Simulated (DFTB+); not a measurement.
**C2H9BOSi: geometry relaxation (part 1 of 2)**

- system: C2H9BOSi, SMILES CB(C)O[SiH3]
- method: GFN2-xTB, R-SCC, dispersion built in (DFTB+ 25.1)

The geometry comes from this level: PBE0-D4/def2-TZVP.

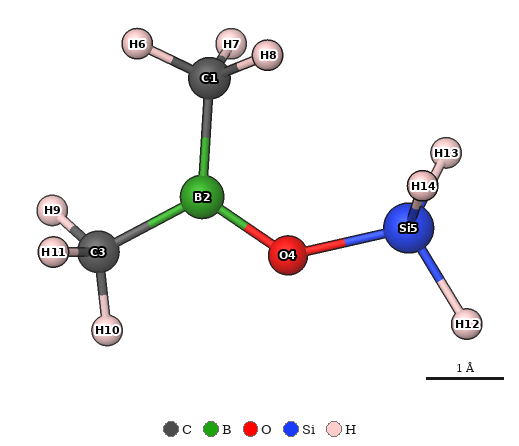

*The starting structure (ball-and-stick view, seen at a tilt; atoms are numbered from 1 in the order of the input).*

## Summary

```tsv
quantity	value
outcome	converged
Mermin free energy	−15.996944 hartree
basis functions	34
largest force	0.130 eV/Å
HOMO	−10.50 eV
LUMO	−5.55 eV
dipole moment	0.42 D
hardware	1 thread of Intel Xeon @ 2.90GHz (Ice Lake), 192 GiB of memory available, shared host
peak memory	0.071 GiB
```

## Notes

Settings chosen away from the usual ones: gtol. These settings are looser than, or depart from, a standard set-up, so the numbers are not reference values for this system.

## Input (dftb_in.hsd)
```
Geometry = GenFormat {
  <<< "mol.gen"
}
Driver = GeometryOptimisation {
  Optimiser = Rational {}
  MaxSteps = 200
  Convergence {
    GradElem = 0.003
  }
  AppendGeometries = Yes
}
Hamiltonian = xTB {
  Method = "GFN2-xTB"
  SCCTolerance = 1e-08
}
Analysis {
  PrintForces = Yes
}
Options {
  WriteResultsTag = Yes
}
ParserOptions {
  ParserVersion = 14
}
```

## File mol.gen
```
14 C
C B O Si H
   1  1     -1.341400      0.646400     -0.028300
   2  2     -0.252100     -0.486200      0.087200
   3  1     -0.634100     -1.988400      0.322100
   4  3      1.075300     -0.176100     -0.031500
   5  4      1.874500      1.247200     -0.263700
   6  5     -2.297200      0.368000      0.419900
   7  5     -1.536800      0.832700     -1.092800
   8  5     -1.023900      1.603500      0.397400
   9  5     -1.478800     -2.293400     -0.303400
  10  5      0.197400     -2.677000      0.164700
  11  5     -0.978800     -2.108400      1.357200
  12  5      3.316800      0.926600     -0.369800
  13  5      1.415600      1.909300     -1.512900
  14  5      1.650500      2.166500      0.882700
```

Run as:
```bash
dftb+ > output.log
```

## The program's output
```
|  DFTB+ development version (commit: a23bfb2)

Reading input file 'dftb_in.hsd'
Parser version: 14

--------------------------------------------------------------------------------

Processed input in HSD format written to 'dftb_pin.hsd'

Starting initialization...
--------------------------------------------------------------------------------
OpenMP threads:              1
Chosen random seed:          223428877
Current stacksize:           unlimited
Mode:                        Geometry optimisation relaxation
Self consistent charges:     Yes
SCC-tolerance:                 0.100000E-07
Max. scc iterations:                    100
Shell resolved Hubbard:      Yes
Spin polarisation:           No
Nr. of up electrons:            15.000000
Nr. of down electrons:          15.000000
Periodic boundaries:         No
Electronic solver:           Relatively robust
Mixer:                       Broyden mixer
Mixing parameter:                  0.200000
Nr. of chrg. vec. in memory:            100
Max. SCC-cycles:                        100
Max. nr. of geometry steps:             200
tblite library version:      0.3.0
-> parametrization:          GFN2-xTB
-> repulsion:                Yes
-> dispersion:               Yes
-> halogen bonding:          No
-> electrostatics:           Yes
   -> isotropic:             Yes
   -> anisotropic:           Yes
   -> third-order:           Yes
Electronic temperature:              0.950045E-03 H      0.258520E-01 eV
Initial charges:             Set automatically (system chrg:   0.000E+00)
Included shells:             C:  s, p
                             B:  s, p
                             O:  s, p
                            Si:  s, p, d
                             H:  s
Extra options:
                             Mulliken analysis
                             Force calculation
Force type                   original

--------------------------------------------------------------------------------

***  Geometry step: 0

 iSCC Total electronic   Diff electronic      SCC error
    1   -0.15907650E+02    0.00000000E+00    0.14112990E+01
    2   -0.16093147E+02   -0.15907650E+02    0.10202461E+01
    3   -0.16135963E+02   -0.18549679E+00    0.57131596E+00
    4   -0.16148774E+02   -0.42815764E-01    0.31526018E+00
    5   -0.16151278E+02   -0.12810701E-01    0.13960782E+00
    6   -0.16155397E+02   -0.25044449E-02    0.83804024E-01
    7   -0.16155783E+02   -0.41187595E-02    0.22613552E-01
    8   -0.16155816E+02   -0.38601201E-03    0.13941755E-01
    9   -0.16156025E+02   -0.33236619E-04    0.54229646E-02
   10   -0.16156185E+02   -0.20883530E-03    0.38401591E-02
   11   -0.16156205E+02   -0.16044937E-03    0.20443726E-02
   12   -0.16156211E+02   -0.19861820E-04    0.18871130E-02
   13   -0.16156211E+02   -0.60240188E-05    0.85850100E-03
   14   -0.16156207E+02   -0.23673507E-06    0.60675248E-04
   15   -0.16156206E+02    0.43800340E-05    0.12832707E-03
   16   -0.16156206E+02    0.79710788E-06    0.77956729E-04
   17   -0.16156206E+02    0.99680957E-07    0.12622075E-04
   18   -0.16156206E+02   -0.12988991E-06    0.38745184E-06
   19   -0.16156206E+02   -0.24775566E-07    0.95774131E-06
   20   -0.16156206E+02   -0.52506763E-08    0.59771425E-06
   21   -0.16156206E+02   -0.38417234E-08    0.72360901E-07
   22   -0.16156206E+02    0.37558259E-08    0.32782866E-07
   23   -0.16156206E+02    0.39512571E-09    0.10438048E-07
   24   -0.16156206E+02    0.30032865E-09    0.22237123E-09

Total Energy:                      -15.9938792413 H         -435.2156 eV
Extrapolated to 0K:                -15.9938792413 H         -435.2156 eV
Total Mermin free energy:          -15.9938792413 H         -435.2156 eV
Force related energy:              -15.9938792413 H         -435.2156 eV

total energy  -1.5993879E+01 H       energy change -1.5993879E+01 H
gradient norm  3.7166634E-02 H/a0    max. gradient  2.2766801E-02 H/a0
step length    0.0000000E+00 a0      max. step      0.0000000E+00 a0

--------------------------------------------------------------------------------

***  Geometry step: 1

 iSCC Total electronic   Diff electronic      SCC error
    1   -0.16160980E+02    0.00000000E+00    0.15877333E-01
    2   -0.16161037E+02   -0.47733952E-02    0.12135184E-01
    3   -0.16161134E+02   -0.57088717E-04    0.97999112E-02
    4   -0.16161332E+02   -0.96706711E-04    0.19137031E-02
    5   -0.16161332E+02   -0.19869592E-03    0.96832433E-03
    6   -0.16161333E+02    0.34608046E-07    0.49451233E-03
    7   -0.16161333E+02   -0.60588700E-06    0.25921579E-03
    8   -0.16161333E+02   -0.55075232E-06    0.93890756E-04
    9   -0.16161333E+02    0.66056433E-07    0.30977779E-04
   10   -0.16161332E+02    0.74734332E-06    0.10313514E-04
   11   -0.16161332E+02    0.26504982E-06    0.29119123E-05
   12   -0.16161333E+02   -0.18936962E-06    0.15766869E-05
   13   -0.16161333E+02   -0.40491308E-07    0.59861891E-06
   14   -0.16161333E+02   -0.97423367E-08    0.87390915E-07
   15   -0.16161333E+02    0.60915042E-08    0.28714619E-07
   16   -0.16161333E+02    0.25488482E-08    0.18673805E-07
   17   -0.16161333E+02    0.14824053E-09    0.36980186E-08

Total Energy:                      -15.9949553657 H         -435.2449 eV
Extrapolated to 0K:                -15.9949553657 H         -435.2449 eV
Total Mermin free energy:          -15.9949553657 H         -435.2449 eV
Force related energy:              -15.9949553657 H         -435.2449 eV

total energy  -1.5994955E+01 H       energy change -1.0761243E-03 H
gradient norm  2.2574060E-02 H/a0    max. gradient  1.3894879E-02 H/a0
step length    3.7115434E-02 a0      max. step      2.2735438E-02 a0

--------------------------------------------------------------------------------

***  Geometry step: 2

 iSCC Total electronic   Diff electronic      SCC error
    1   -0.16168331E+02    0.00000000E+00    0.19918873E-01
    2   -0.16168426E+02   -0.69981052E-02    0.16888682E-01
    3   -0.16168603E+02   -0.95753914E-04    0.13569161E-01
    4   -0.16168905E+02   -0.17660510E-03    0.25701638E-02
    5   -0.16168901E+02   -0.30209207E-03    0.12334481E-02
    6   -0.16168902E+02    0.40022144E-05    0.64367310E-03
    7   -0.16168902E+02   -0.69927080E-06    0.22042580E-03
    8   -0.16168901E+02   -0.23229346E-06    0.95956354E-04
    9   -0.16168900E+02    0.94242566E-06    0.29921650E-04
   10   -0.16168900E+02    0.87996972E-06    0.15022098E-04
   11   -0.16168900E+02    0.14531016E-06    0.43833597E-05
   12   -0.16168900E+02   -0.28054952E-06    0.20217266E-05
   13   -0.16168900E+02   -0.55822586E-07    0.80052871E-06
   14   -0.16168900E+02   -0.42345576E-08    0.10850193E-06
   15   -0.16168900E+02    0.13390391E-07    0.38858377E-07
   16   -0.16168900E+02    0.28985632E-08    0.27067240E-07
   17   -0.16168900E+02    0.13888624E-09    0.38745827E-08

Total Energy:                      -15.9957835758 H         -435.2674 eV
Extrapolated to 0K:                -15.9957835758 H         -435.2674 eV
Total Mermin free energy:          -15.9957835758 H         -435.2674 eV
Force related energy:              -15.9957835758 H         -435.2674 eV

total energy  -1.5995784E+01 H       energy change -8.2821015E-04 H
gradient norm  1.5554790E-02 H/a0    max. gradient  8.2946838E-03 H/a0
step length    6.0993615E-02 a0      max. step      3.5891073E-02 a0

--------------------------------------------------------------------------------

***  Geometry step: 3

 iSCC Total electronic   Diff electronic      SCC error
    1   -0.16171149E+02    0.00000000E+00    0.61477582E-02
    2   -0.16171183E+02   -0.22483697E-02    0.56842780E-02
    3   -0.16171322E+02   -0.34063305E-04    0.26778499E-02
    4   -0.16171360E+02   -0.13878945E-03    0.64655985E-03
    5   -0.16171360E+02   -0.38196469E-04    0.28091698E-03
    6   -0.16171358E+02   -0.46897916E-06    0.73773218E-04
    7   -0.16171358E+02    0.18679080E-05    0.44076334E-04
    8   -0.16171357E+02    0.59437102E-06    0.26176342E-04
    9   -0.16171357E+02    0.45248026E-06    0.58386924E-05
   10   -0.16171357E+02    0.15167063E-06    0.46752178E-05
   11   -0.16171357E+02    0.33961314E-08    0.88158667E-06
   12   -0.16171357E+02   -0.77589196E-07    0.57061367E-06
   13   -0.16171357E+02    0.35349998E-08    0.16361487E-06
   14   -0.16171357E+02    0.54021356E-08    0.43880412E-07
   15   -0.16171357E+02    0.18448816E-08    0.74415510E-08

Total Energy:                      -15.9960574977 H         -435.2749 eV
Extrapolated to 0K:                -15.9960574977 H         -435.2749 eV
Total Mermin free energy:          -15.9960574977 H         -435.2749 eV
Force related energy:              -15.9960574977 H         -435.2749 eV

total energy  -1.5996057E+01 H       energy change -2.7392189E-04 H
gradient norm  1.3349314E-02 H/a0    max. gradient  6.1462699E-03 H/a0
step length    3.0811662E-02 a0      max. step      2.1379008E-02 a0

--------------------------------------------------------------------------------

***  Geometry step: 4

 iSCC Total electronic   Diff electronic      SCC error
    1   -0.16173238E+02    0.00000000E+00    0.15296992E-01
    2   -0.16173286E+02   -0.18808157E-02    0.12866897E-01
    3   -0.16173462E+02   -0.47500798E-04    0.29713964E-02
    4   -0.16173475E+02   -0.17634943E-03    0.91680185E-03
    5   -0.16173473E+02   -0.13168919E-04    0.58273170E-03
    6   -0.16173473E+02    0.18618013E-05    0.21195416E-03
    7   -0.16173473E+02    0.17563124E-08    0.84682535E-04
    8   -0.16173472E+02    0.49992158E-06    0.43006495E-04
    9   -0.16173472E+02    0.56911413E-06    0.18984669E-04
   10   -0.16173472E+02    0.28880704E-06    0.49964871E-05
   11   -0.16173472E+02    0.35657450E-08    0.19254605E-05
   12   -0.16173472E+02   -0.46662485E-07    0.12559934E-05
   13   -0.16173472E+02    0.56541651E-08    0.60469301E-06
   14   -0.16173472E+02    0.81506784E-08    0.59474396E-07
   15   -0.16173472E+02    0.85471186E-08    0.73346957E-08

Total Energy:                      -15.9963471798 H         -435.2828 eV
Extrapolated to 0K:                -15.9963471798 H         -435.2828 eV
Total Mermin free energy:          -15.9963471798 H         -435.2828 eV
Force related energy:              -15.9963471798 H         -435.2828 eV

total energy  -1.5996347E+01 H       energy change -2.8968210E-04 H
gradient norm  8.8707366E-03 H/a0    max. gradient  4.6067067E-03 H/a0
step length    4.9103509E-02 a0      max. step      3.1766248E-02 a0

--------------------------------------------------------------------------------

***  Geometry step: 5

 iSCC Total electronic   Diff electronic      SCC error
    1   -0.16173343E+02    0.00000000E+00    0.89393371E-02
    2   -0.16173353E+02    0.12874839E-03    0.76325503E-02
    3   -0.16173375E+02   -0.95645379E-05    0.27018766E-02
    4   -0.16173369E+02   -0.21868237E-04    0.64146303E-03
    5   -0.16173368E+02    0.56257732E-05    0.42778674E-03
    6   -0.16173370E+02    0.47743497E-06    0.17261936E-03
    7   -0.16173371E+02   -0.20098165E-05    0.60970940E-04
    8   -0.16173371E+02   -0.66124023E-06    0.14135668E-04
    9   -0.16173371E+02   -0.97661950E-07    0.40255697E-05
   10   -0.16173371E+02    0.10034299E-07    0.14012193E-05
   11   -0.16173371E+02   -0.27712908E-08    0.27550160E-06
   12   -0.16173371E+02    0.24655726E-08    0.18542672E-06
   13   -0.16173371E+02    0.13269954E-08    0.53855755E-07
   14   -0.16173371E+02    0.20685924E-08    0.42584275E-07
   15   -0.16173371E+02   -0.22292923E-09    0.14607051E-07
   16   -0.16173371E+02   -0.42904347E-09    0.22839317E-08

Total Energy:                      -15.9964445306 H         -435.2854 eV
Extrapolated to 0K:                -15.9964445306 H         -435.2854 eV
Total Mermin free energy:          -15.9964445306 H         -435.2854 eV
Force related energy:              -15.9964445306 H         -435.2854 eV

total energy  -1.5996445E+01 H       energy change -9.7350813E-05 H
gradient norm  7.8321189E-03 H/a0    max. gradient  4.3434386E-03 H/a0
step length    2.0679894E-02 a0      max. step      1.0784494E-02 a0

--------------------------------------------------------------------------------

***  Geometry step: 6

 iSCC Total electronic   Diff electronic      SCC error
    1   -0.16172801E+02    0.00000000E+00    0.14789109E-01
    2   -0.16172808E+02    0.57001064E-03    0.11959887E-01
    3   -0.16172817E+02   -0.66295864E-05    0.29174994E-02
    4   -0.16172805E+02   -0.92554097E-05    0.98593202E-03
    5   -0.16172805E+02    0.11886234E-04    0.80650081E-03
    6   -0.16172810E+02    0.30736564E-06    0.31288743E-03
    7   -0.16172812E+02   -0.55309088E-05    0.96195467E-04
    8   -0.16172813E+02   -0.16868510E-05    0.26169564E-04
    9   -0.16172813E+02   -0.41564884E-06    0.98639750E-05
   10   -0.16172813E+02   -0.12789767E-06    0.25860199E-05
   11   -0.16172813E+02   -0.76823838E-07    0.92491042E-06
   12   -0.16172813E+02    0.30679743E-07    0.77420900E-06
   13   -0.16172813E+02    0.67024430E-08    0.47905951E-06
   14   -0.16172813E+02   -0.20716939E-09    0.55962409E-07
   15   -0.16172813E+02   -0.12313670E-08    0.20113741E-07
   16   -0.16172813E+02    0.47879922E-10    0.18024411E-08

Total Energy:                      -15.9965828556 H         -435.2892 eV
Extrapolated to 0K:                -15.9965828556 H         -435.2892 eV
Total Mermin free energy:          -15.9965828556 H         -435.2892 eV
Force related energy:              -15.9965828556 H         -435.2892 eV

total energy  -1.5996583E+01 H       energy change -1.3832502E-04 H
gradient norm  8.8488041E-03 H/a0    max. gradient  3.6050419E-03 H/a0
step length    3.5393001E-02 a0      max. step      2.1865170E-02 a0

--------------------------------------------------------------------------------

***  Geometry step: 7

 iSCC Total electronic   Diff electronic      SCC error
    1   -0.16172302E+02    0.00000000E+00    0.19572273E-01
    2   -0.16172305E+02    0.51062318E-03    0.16487482E-01
    3   -0.16172313E+02   -0.25190068E-05    0.23027025E-02
    4   -0.16172311E+02   -0.83082721E-05    0.15410605E-02
    5   -0.16172312E+02    0.16313556E-05    0.10858218E-02
    6   -0.16172321E+02   -0.72540564E-06    0.18788435E-03
    7   -0.16172322E+02   -0.88450170E-05    0.90438269E-04
    8   -0.16172323E+02   -0.12043064E-05    0.32428882E-04
    9   -0.16172323E+02   -0.59982781E-06    0.11723805E-04
   10   -0.16172323E+02   -0.26595680E-06    0.37774355E-05
   11   -0.16172323E+02   -0.13020699E-06    0.15291954E-05
   12   -0.16172323E+02    0.82246608E-07    0.90977062E-06
   13   -0.16172323E+02    0.82003631E-08    0.43956515E-06
   14   -0.16172323E+02    0.33282177E-09    0.71604999E-07
   15   -0.16172323E+02   -0.55599969E-11    0.98986098E-08
```

Cost: the DFTB+ run behind this (14 atoms in its input) took 0.48 s on one thread of Intel Xeon Platinum 8375C (Ice Lake). The machine was shared with other jobs.
